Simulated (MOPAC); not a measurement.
**Geometry relaxation of C$_{5}$HF$_{7}$O$_{2}$Zn (charge +1) (part 4 of 4)**

The same run, continued: C$_{5}$HF$_{7}$O$_{2}$Zn, charge +1, multiplicity 2; PM7-HH, unrestricted, dispersion built in (MOPAC 23.2.5). The run did not end well. The starting geometry was optimised with PM7-HH.

Geometry of the input (Å):
```
F  3.1856  1.9372  -1.9480
Zn 1.9442  1.1799  -1.2057
O  0.1781  1.7668  -0.8247
C  -0.6326  1.0229  -0.2387
C  -2.0092  1.7104  -0.0350
F  -2.0562  2.9435  -0.5190
F  -2.3454  1.8091  1.2470
F  -3.0013  1.0501  -0.6231
C  -0.4420  -0.2758  0.2213
C  0.7622  -0.9562  0.0750
C  0.8911  -2.4047  0.6172
F  0.6785  -2.4801  1.9269
F  2.0878  -2.9369  0.4120
F  0.0208  -3.2385  0.0572
O  1.8188  -0.5609  -0.4556
H  -1.2746  -0.7837  0.7193
```

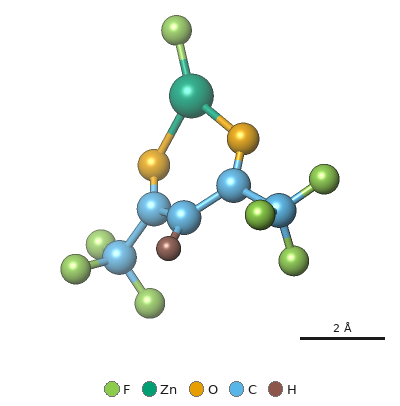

Figure 1. The geometry at step 262 of the log (ball-and-stick view, seen at a tilt).

### Trajectory as extended XYZ, continued
```
16
Properties=species:S:1:pos:R:3:forces:R:3 step=220 energy=-7.90104
F     3.3421    2.1005   -1.6570    0.0051   0.0029   0.0045
Zn    2.0408    1.2455   -1.2135   -0.0008   0.0012   0.0003
O     0.1412    1.6964   -0.9053    0.0054   0.0054  -0.0057
C    -0.6383    1.0787   -0.1931   -0.0022  -0.0044   0.0075
C    -2.0747    1.6775   -0.0903   -0.0033   0.0005   0.0073
F    -2.2162    2.7393   -0.8627   -0.0014  -0.0029  -0.0051
F    -2.3466    2.0394    1.1549    0.0039  -0.0008  -0.0097
F    -2.9828    0.7841   -0.4542   -0.0039  -0.0042   0.0018
C    -0.3121   -0.1351    0.5315    0.0013  -0.0010   0.0028
C     0.8069   -0.9690    0.1349    0.0014   0.0091   0.0057
C     0.8465   -2.4658    0.5706   -0.0153  -0.0077  -0.0027
F     0.9452   -2.5687    1.8876    0.0032  -0.0010   0.0044
F     1.8715   -3.1025    0.0341    0.0013  -0.0029  -0.0065
F    -0.2611   -3.0934    0.2028    0.0066   0.0079   0.0015
O     1.7583   -0.5881   -0.5333   -0.0043  -0.0063  -0.0090
H    -0.9220   -0.4264    1.4047    0.0029   0.0046   0.0029
16
Properties=species:S:1:pos:R:3:forces:R:3 step=226 energy=-7.90114
F     3.3438    2.1001   -1.6536    0.0022   0.0012   0.0043
Zn    2.0404    1.2460   -1.2138    0.0009  -0.0008   0.0026
O     0.1416    1.6972   -0.9033   -0.0032  -0.0008  -0.0016
C    -0.6386    1.0785   -0.1923    0.0052   0.0043   0.0020
C    -2.0752    1.6772   -0.0906    0.0006  -0.0010  -0.0024
F    -2.2162    2.7368   -0.8661   -0.0031   0.0004  -0.0072
F    -2.3463    2.0430    1.1534   -0.0004   0.0000   0.0030
F    -2.9839    0.7833   -0.4516   -0.0002  -0.0048  -0.0004
C    -0.3118   -0.1348    0.5327    0.0029  -0.0011   0.0038
C     0.8062   -0.9692    0.1348    0.0057   0.0091  -0.0035
C     0.8465   -2.4661    0.5703   -0.0044   0.0014  -0.0028
F     0.9472   -2.5693    1.8870    0.0022  -0.0015   0.0102
F     1.8711   -3.1019    0.0321    0.0051  -0.0060  -0.0072
F    -0.2610   -3.0942    0.2040   -0.0051   0.0037  -0.0031
O     1.7562   -0.5890   -0.5362   -0.0113  -0.0055  -0.0024
H    -0.9205   -0.4245    1.4072    0.0031   0.0014   0.0047
16
Properties=species:S:1:pos:R:3:forces:R:3 step=232 energy=-7.90199
F     3.3477    2.1054   -1.6407    0.0008  -0.0009   0.0058
Zn    2.0429    1.2477   -1.2118    0.0028   0.0026   0.0027
O     0.1437    1.7007   -0.9023   -0.0086  -0.0072   0.0001
C    -0.6335    1.0822   -0.1879    0.0060   0.0019   0.0030
C    -2.0747    1.6705   -0.0929   -0.0036  -0.0033  -0.0025
F    -2.2256    2.7168   -0.8844   -0.0032  -0.0006  -0.0069
F    -2.3472    2.0529    1.1458    0.0016   0.0016   0.0026
F    -2.9767    0.7637   -0.4388    0.0050  -0.0010   0.0031
C    -0.2987   -0.1235    0.5465    0.0000   0.0017  -0.0019
C     0.8090   -0.9658    0.1365   -0.0003   0.0031  -0.0003
C     0.8407   -2.4645    0.5667   -0.0063  -0.0069  -0.0131
F     0.9548   -2.5729    1.8819    0.0026  -0.0027   0.0068
F     1.8535   -3.1079    0.0148   -0.0031   0.0016  -0.0007
F    -0.2764   -3.0814    0.2100    0.0057   0.0108   0.0038
O     1.7552   -0.5903   -0.5424   -0.0043  -0.0049  -0.0033
H    -0.8921   -0.4008    1.4354    0.0049   0.0043   0.0010
16
Properties=species:S:1:pos:R:3:forces:R:3 step=238 energy=-7.90289
F     3.3538    2.1088   -1.6253    0.0009  -0.0001   0.0064
Zn    2.0457    1.2503   -1.2088    0.0019   0.0017   0.0008
O     0.1446    1.7040   -0.9053   -0.0041  -0.0062  -0.0012
C    -0.6277    1.0868   -0.1843    0.0014  -0.0026   0.0014
C    -2.0744    1.6623   -0.0950    0.0019  -0.0029   0.0048
F    -2.2379    2.6942   -0.9026   -0.0024   0.0030  -0.0072
F    -2.3480    2.0607    1.1384    0.0008   0.0022  -0.0011
F    -2.9673    0.7407   -0.4248   -0.0005  -0.0040   0.0015
C    -0.2827   -0.1095    0.5607    0.0004   0.0026   0.0012
C     0.8129   -0.9613    0.1381    0.0022   0.0013  -0.0026
C     0.8336   -2.4617    0.5625   -0.0020  -0.0022  -0.0012
F     0.9630   -2.5767    1.8758    0.0018  -0.0014  -0.0005
F     1.8321   -3.1141   -0.0046   -0.0017   0.0005  -0.0025
F    -0.2948   -3.0643    0.2176   -0.0007   0.0052   0.0016
O     1.7556   -0.5919   -0.5491   -0.0044  -0.0014  -0.0023
H    -0.8576   -0.3714    1.4662    0.0046   0.0042   0.0007
16
Properties=species:S:1:pos:R:3:forces:R:3 step=244 energy=-7.90307
F     3.3686    2.1111   -1.5649   -0.0121  -0.0042   0.0052
Zn    2.0432    1.2513   -1.2077    0.0123   0.0116  -0.0025
O     0.1383    1.6988   -0.9183    0.0006  -0.0014  -0.0028
C    -0.6333    1.0833   -0.1952   -0.0088   0.0012   0.0079
C    -2.0763    1.6663   -0.0956   -0.0636   0.0096  -0.0075
F    -2.2541    2.6737   -0.9327    0.0090  -0.0682   0.0498
F    -2.3223    2.1046    1.1311    0.0092  -0.0215  -0.0684
F    -2.9794    0.7368   -0.3775    0.0556   0.0668   0.0204
C    -0.2908   -0.1166    0.5455    0.0154  -0.0032  -0.0166
C     0.8077   -0.9660    0.1236   -0.0055   0.0057   0.0242
C     0.8377   -2.4635    0.5580   -0.0113  -0.0113  -0.0021
F     0.9891   -2.5679    1.8702   -0.0042  -0.0006  -0.0230
F     1.8285   -3.1183   -0.0202   -0.0150   0.0063   0.0029
F    -0.2954   -3.0706    0.2358    0.0196   0.0099   0.0094
O     1.7477   -0.5960   -0.5668   -0.0049  -0.0042  -0.0043
H    -0.8708   -0.3842    1.4456    0.0037   0.0036   0.0074
16
Properties=species:S:1:pos:R:3:forces:R:3 step=250 energy=-7.90318
F     3.3629    2.1083   -1.5902    0.0062   0.0063   0.0037
Zn    2.0438    1.2520   -1.2073   -0.0051  -0.0076  -0.0004
O     0.1406    1.7003   -0.9128   -0.0032  -0.0014   0.0002
C    -0.6308    1.0845   -0.1897    0.0033  -0.0023  -0.0071
C    -2.0757    1.6638   -0.0959    0.0299  -0.0024   0.0224
F    -2.2454    2.6813   -0.9195   -0.0066   0.0309  -0.0318
F    -2.3339    2.0851    1.1331   -0.0025   0.0074   0.0163
F    -2.9746    0.7398   -0.3987   -0.0244  -0.0350  -0.0079
C    -0.2860   -0.1126    0.5539   -0.0046   0.0099   0.0132
C     0.8095   -0.9636    0.1309    0.0084  -0.0072  -0.0184
C     0.8358   -2.4624    0.5599    0.0077   0.0007   0.0019
F     0.9782   -2.5719    1.8724    0.0016  -0.0029   0.0042
F     1.8304   -3.1148   -0.0140   -0.0040  -0.0028  -0.0029
F    -0.2945   -3.0684    0.2283   -0.0093   0.0002  -0.0021
O     1.7479   -0.5954   -0.5631    0.0015   0.0044   0.0031
H    -0.8613   -0.3753    1.4587    0.0013   0.0018   0.0055
16
Properties=species:S:1:pos:R:3:forces:R:3 step=256 energy=-7.90425
F     3.3649    2.1256   -1.5577   -0.0012  -0.0007   0.0031
Zn    2.0473    1.2525   -1.2070    0.0009  -0.0009   0.0056
O     0.1398    1.6979   -0.9240    0.0021  -0.0008  -0.0022
C    -0.6259    1.0858   -0.1915   -0.0040  -0.0050  -0.0008
C    -2.0745    1.6552   -0.0985   -0.0035   0.0067   0.0060
F    -2.2589    2.6535   -0.9434   -0.0059  -0.0132   0.0000
F    -2.3261    2.1019    1.1232   -0.0017  -0.0066  -0.0140
F    -2.9680    0.7160   -0.3736    0.0101   0.0147   0.0033
C    -0.2699   -0.1002    0.5644    0.0047   0.0063   0.0047
C     0.8147   -0.9604    0.1303   -0.0031  -0.0022   0.0164
C     0.8277   -2.4607    0.5550    0.0017   0.0005   0.0009
F     0.9926   -2.5754    1.8645   -0.0002  -0.0041  -0.0088
F     1.8018   -3.1255   -0.0394   -0.0072  -0.0013   0.0017
F    -0.3178   -3.0489    0.2428    0.0037   0.0005   0.0010
O     1.7537   -0.5972   -0.5654   -0.0035   0.0065  -0.0137
H    -0.8254   -0.3455    1.4865    0.0069  -0.0004  -0.0033
16
Properties=species:S:1:pos:R:3:forces:R:3 step=262 energy=-7.90538
F     3.3756    2.1502   -1.4719   -0.0333  -0.0229   0.0063
Zn    2.0508    1.2560   -1.2021    0.0322   0.0252  -0.0034
O     0.1341    1.6889   -0.9502    0.0029  -0.0028   0.0011
C    -0.6200    1.0858   -0.1979   -0.0115   0.0150   0.0020
C    -2.0730    1.6424   -0.1044   -0.1096   0.0042   0.0191
F    -2.2884    2.5904   -1.0006    0.0065  -0.0839   0.0816
F    -2.3024    2.1536    1.0982    0.0092  -0.0565  -0.1296
F    -2.9620    0.6777   -0.3071    0.1026   0.1261   0.0236
C    -0.2428   -0.0794    0.5797    0.0172  -0.0126  -0.0094
C     0.8212   -0.9561    0.1255   -0.0148   0.0107   0.0256
C     0.8169   -2.4575    0.5445   -0.0216  -0.0154   0.0107
F     1.0326   -2.5821    1.8460   -0.0062   0.0000  -0.0362
F     1.7494   -3.1425   -0.0924   -0.0113   0.0033   0.0078
F    -0.3547   -3.0172    0.2777    0.0344   0.0108   0.0068
O     1.7524   -0.6023   -0.5854    0.0015  -0.0032  -0.0075
H    -0.7632   -0.2966    1.5282    0.0020   0.0020   0.0014
16
Properties=species:S:1:pos:R:3:forces:R:3 step=268 energy=-7.90590
F     3.3778    2.1471   -1.4663   -0.0254  -0.0169   0.0058
Zn    2.0504    1.2561   -1.2026    0.0265   0.0159  -0.0030
O     0.1345    1.6903   -0.9502   -0.0044   0.0016   0.0014
C    -0.6191    1.0877   -0.1971   -0.0010   0.0061  -0.0102
C    -2.0732    1.6416   -0.1044   -0.0313   0.0057   0.0077
F    -2.2905    2.5873   -1.0010    0.0013  -0.0248   0.0225
F    -2.3039    2.1532    1.0962    0.0013  -0.0144  -0.0395
F    -2.9600    0.6771   -0.3059    0.0303   0.0318   0.0068
C    -0.2406   -0.0769    0.5806   -0.0013  -0.0040   0.0246
C     0.8204   -0.9553    0.1253    0.0047   0.0034  -0.0098
C     0.8161   -2.4565    0.5443   -0.0011  -0.0045   0.0187
F     1.0344   -2.5812    1.8451   -0.0034   0.0008  -0.0175
F     1.7481   -3.1409   -0.0939    0.0027  -0.0078  -0.0041
F    -0.3546   -3.0176    0.2795    0.0004   0.0039   0.0003
O     1.7491   -0.6041   -0.5908   -0.0044   0.0008   0.0034
H    -0.7581   -0.2913    1.5319    0.0050   0.0024  -0.0070
16
Properties=species:S:1:pos:R:3:forces:R:3 step=275 energy=-7.90613
F     3.3797    2.1491   -1.4370   -0.0016  -0.0002   0.0004
Zn    2.0500    1.2565   -1.2021    0.0014   0.0019  -0.0002
O     0.1324    1.6886   -0.9566    0.0021   0.0018  -0.0008
C    -0.6186    1.0878   -0.1995   -0.0005   0.0003   0.0020
C    -2.0731    1.6409   -0.1052   -0.0012  -0.0021  -0.0039
F    -2.2980    2.5721   -1.0145   -0.0007  -0.0043  -0.0001
F    -2.2969    2.1703    1.0881   -0.0006   0.0011   0.0005
F    -2.9592    0.6726   -0.2860    0.0019  -0.0008   0.0006
C    -0.2369   -0.0744    0.5810    0.0013   0.0007   0.0006
C     0.8200   -0.9555    0.1206   -0.0025  -0.0005   0.0053
C     0.8160   -2.4565    0.5418   -0.0020   0.0001  -0.0013
F     1.0466   -2.5796    1.8404   -0.0001  -0.0006  -0.0021
F     1.7397   -3.1446   -0.1044   -0.0033  -0.0012  -0.0022
F    -0.3589   -3.0143    0.2893   -0.0012   0.0013   0.0004
O     1.7448   -0.6066   -0.6015    0.0038   0.0003  -0.0015
H    -0.7496   -0.2856    1.5350    0.0031   0.0021   0.0025
16
Properties=species:S:1:pos:R:3:forces:R:3 step=281 energy=-7.90618
F     3.3780    2.1557   -1.4301   -0.0054  -0.0025   0.0020
Zn    2.0512    1.2575   -1.1985    0.0063   0.0035  -0.0039
O     0.1304    1.6809   -0.9635    0.0016   0.0081   0.0048
C    -0.6192    1.0852   -0.2008    0.0020  -0.0062   0.0001
C    -2.0729    1.6400   -0.1069   -0.0016   0.0064  -0.0073
F    -2.3004    2.5618   -1.0252   -0.0006  -0.0125   0.0055
F    -2.2912    2.1827    1.0815   -0.0010  -0.0001   0.0015
F    -2.9608    0.6708   -0.2734    0.0016  -0.0009  -0.0011
C    -0.2358   -0.0736    0.5842   -0.0032   0.0055   0.0040
C     0.8223   -0.9541    0.1252   -0.0147  -0.0104   0.0024
C     0.8156   -2.4567    0.5403   -0.0385   0.0004   0.0092
F     1.0553   -2.5876    1.8365   -0.0004   0.0029  -0.0081
F     1.7306   -3.1454   -0.1169    0.0133  -0.0133  -0.0094
F    -0.3641   -3.0084    0.2938    0.0186   0.0104   0.0063
O     1.7480   -0.6046   -0.5951    0.0143   0.0048  -0.0031
H    -0.7487   -0.2833    1.5386    0.0081   0.0039  -0.0030
16
Properties=species:S:1:pos:R:3:forces:R:3 step=287 energy=-7.90625
F     3.3805    2.1566   -1.4077    0.0080   0.0046  -0.0035
Zn    2.0518    1.2574   -1.1988   -0.0072  -0.0003   0.0071
O     0.1337    1.6921   -0.9561   -0.0055  -0.0084  -0.0015
C    -0.6177    1.0881   -0.2019    0.0058  -0.0020  -0.0033
C    -2.0733    1.6376   -0.1083   -0.0018   0.0225   0.0024
F    -2.3114    2.5444   -1.0390    0.0054  -0.0225   0.0115
F    -2.2844    2.1982    1.0734   -0.0065  -0.0051  -0.0079
F    -2.9586    0.6626   -0.2530    0.0038   0.0024  -0.0022
C    -0.2338   -0.0733    0.5791    0.0061   0.0110   0.0034
C     0.8212   -0.9557    0.1171   -0.0070  -0.0036   0.0028
C     0.8140   -2.4567    0.5373   -0.0116  -0.0041   0.0076
F     1.0629   -2.5821    1.8324   -0.0009   0.0000  -0.0090
F     1.7231   -3.1508   -0.1229   -0.0019  -0.0006  -0.0032
F    -0.3686   -3.0061    0.3021    0.0046  -0.0017   0.0008
O     1.7455   -0.6083   -0.6061    0.0083   0.0060  -0.0055
H    -0.7416   -0.2811    1.5366    0.0004   0.0019   0.0005
16
Properties=species:S:1:pos:R:3:forces:R:3 step=293 energy=-7.90635
F     3.3841    2.1583   -1.3938   -0.0009   0.0000  -0.0004
Zn    2.0526    1.2604   -1.1929    0.0017   0.0005  -0.0010
O     0.1324    1.6886   -0.9594   -0.0010   0.0016  -0.0001
C    -0.6179    1.0872   -0.2019    0.0003   0.0028   0.0012
C    -2.0734    1.6378   -0.1091   -0.0051  -0.0048  -0.0011
F    -2.3168    2.5268   -1.0551    0.0017  -0.0034   0.0019
F    -2.2795    2.2184    1.0635   -0.0010  -0.0010  -0.0040
F    -2.9589    0.6599   -0.2328    0.0047   0.0015   0.0011
C    -0.2331   -0.0725    0.5807    0.0008  -0.0002   0.0001
C     0.8199   -0.9561    0.1158   -0.0010   0.0001   0.0011
C     0.8130   -2.4577    0.5340    0.0006   0.0010   0.0015
F     1.0754   -2.5845    1.8262   -0.0011  -0.0015  -0.0031
F     1.7143   -3.1524   -0.1364   -0.0021  -0.0004  -0.0023
F    -0.3723   -3.0058    0.3105   -0.0038   0.0013  -0.0002
O     1.7433   -0.6078   -0.6084    0.0026  -0.0004   0.0023
H    -0.7400   -0.2799    1.5385    0.0037   0.0029   0.0031
16
Properties=species:S:1:pos:R:3:forces:R:3 step=299 energy=-7.90669
F     3.3854    2.1612   -1.3980    0.0007   0.0007   0.0013
Zn    2.0560    1.2623   -1.1891   -0.0010  -0.0015  -0.0032
O     0.1346    1.6902   -0.9592   -0.0023   0.0045   0.0024
C    -0.6136    1.0902   -0.1985    0.0008  -0.0002   0.0012
C    -2.0726    1.6316   -0.1105    0.0008  -0.0002  -0.0023
F    -2.3213    2.5130   -1.0623    0.0024  -0.0035   0.0041
F    -2.2846    2.2174    1.0583    0.0000   0.0031  -0.0011
F    -2.9506    0.6464   -0.2290   -0.0038  -0.0053  -0.0025
C    -0.2227   -0.0628    0.5912   -0.0023  -0.0010  -0.0007
C     0.8225   -0.9522    0.1203    0.0027   0.0003   0.0009
C     0.8067   -2.4555    0.5318    0.0026  -0.0046  -0.0084
F     1.0768   -2.5904    1.8214   -0.0042  -0.0022   0.0026
F     1.6988   -3.1535   -0.1478   -0.0047   0.0013   0.0000
F    -0.3838   -2.9943    0.3126    0.0025   0.0076   0.0039
O     1.7464   -0.6064   -0.6047    0.0017  -0.0010   0.0016
H    -0.7178   -0.2596    1.5574    0.0039   0.0021   0.0003
```

### Outcome

| quantity | value |
| --- | --- |
| outcome | not converged |
| basis functions | 61 |
| wall time | 1.9 s |
| peak memory | 0.073 GiB |

### Diagnosis

The run did not converge. Its last values aren't those of a finished run. Notes on the run: EXCESS NUMBER OF OPTIMIZATION CYCLES.

Hardware: one thread of AMD EPYC 9R45 (Zen 5). The host was shared with other jobs.
